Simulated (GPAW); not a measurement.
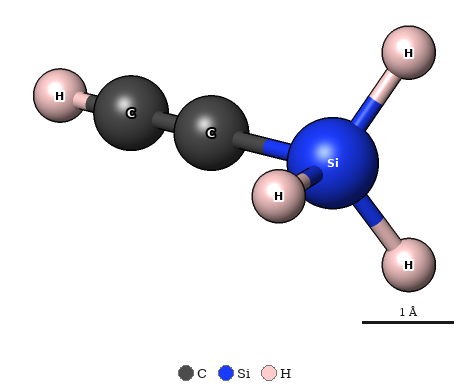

*The structure as given in the input (ball-and-stick view, seen at a tilt).*

Bond lengths as drawn: C–C 1.21 Å, C–H 1.07 Å, C–Si 1.82 Å and H–Si 1.48 Å.

**Convergence calculation, with input and output: C₂H₄Si**

System: C₂H₄Si.
Method: GLLB-SC/real-space grid, scalar-relativistic datasets (GPAW 26.7.0).

The run did not end well. The geometry comes from this level: PBE0-D4/def2-TZVP.

### Input (conv.py)
```python
import numpy as np
from ase.io import read
from ase.units import Debye
from gpaw import GPAW

# Set up the molecule
atoms = read('gs.sdf')

energies, dipoles, levels = [], [], []
for vacuum in [1.5, 2.0, 3.0, 4.0, 5.0, 6.0]:
    atoms.center(vacuum=vacuum)
    dft = GPAW(mode='fd', h=0.18, xc='GLLBSC', maxiter=80, txt=None)
    atoms.calc = dft
    energies.append(atoms.get_potential_energy())
    dipoles.append(np.linalg.norm(atoms.get_dipole_moment()) / Debye)
    levels.append(dft.get_homo_lumo())
    print(f'vacuum = {vacuum}: E = {energies[-1]:.4f} eV, dipole = {dipoles[-1]:.3f} D, HOMO = {levels[-1][0]:.3f} eV, {dft.get_number_of_iterations()} iterations')
    settled = len(levels) > 1 and abs(levels[-1][0] - levels[-2][0]) < 0.02
    if settled:
        print(f'HOMO settled to 0.02 eV at vacuum = {vacuum}')
        break
else:
    print('Not settled within the values tried')
```

### File gs.sdf
```

     RDKit          3D

  7  6  0  0  0  0  0  0  0  0999 V2000
   -0.5807   -1.8714    0.1722 C   0  0  0  0  0  0  0  0  0  0  0  0
   -0.2185   -0.7265    0.0624 C   0  0  0  0  0  0  0  0  0  0  0  0
    0.3298    1.0043   -0.1038 Si  0  0  0  0  0  4  0  0  0  0  0  0
   -0.9010   -2.8835    0.2693 H   0  0  0  0  0  0  0  0  0  0  0  0
   -0.0945    1.5283   -1.4250 H   0  0  0  0  0  0  0  0  0  0  0  0
   -0.2817    1.8181    0.9749 H   0  0  0  0  0  0  0  0  0  0  0  0
    1.8079    1.0629    0.0044 H   0  0  0  0  0  0  0  0  0  0  0  0
  2  1  3  0
  3  2  1  0
  4  1  1  0
  5  3  1  0
  6  3  1  0
  7  3  1  0
M  END
$$$$
```

Launch command:
```bash
python3 conv.py
```

### Log
```
gpaw.KohnShamConvergenceError: Did not converge!  See text output for help.
```

### What the run reported

| quantity | value |
| --- | --- |
| outcome | not converged |
| hardware | 1 thread of Arm Neoverse V1, 24 GiB of memory available, shared host |
| wall time | 27 s |
| peak memory | 0.19 GiB |

### What went wrong

The run did not converge. Its last values aren't those of a finished run.
